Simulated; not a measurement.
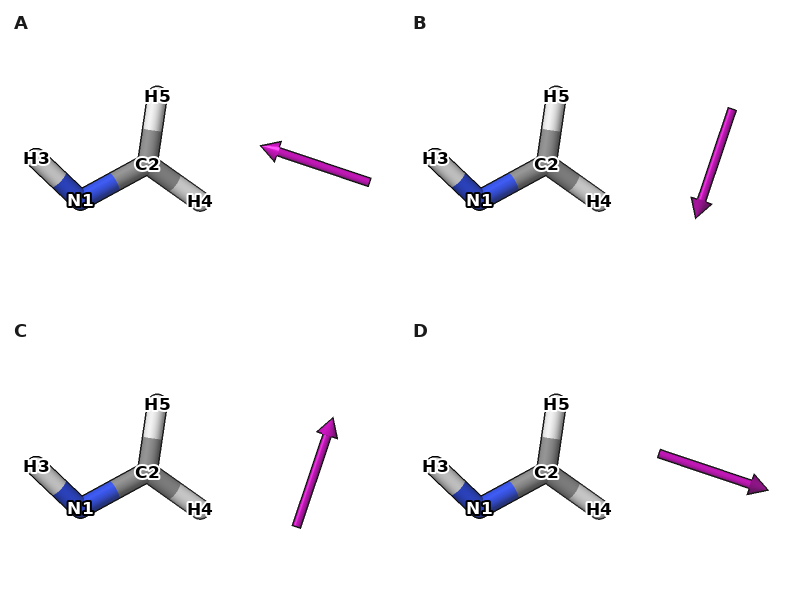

The same molecule four times, each with an arrow. Computed geometry: PBE0-D4/def2-TZVP optimisation. Level of theory: RKS PBE0-D4/def2-TZVP.

Which arrow points along the dipole moment, from the negative to the positive end?

C. The dipole moment is 2.01 D; it points from the side of N1 to the side of H5 (the outermost atoms at the two ends).

The PBE0-D4/def2-TZVP vibrational analysis behind this (5 atoms in its input) took 6 s (wall time) on 4 threads of Arm Neoverse V2. The host was shared, so the time is rough. The program was a development build.
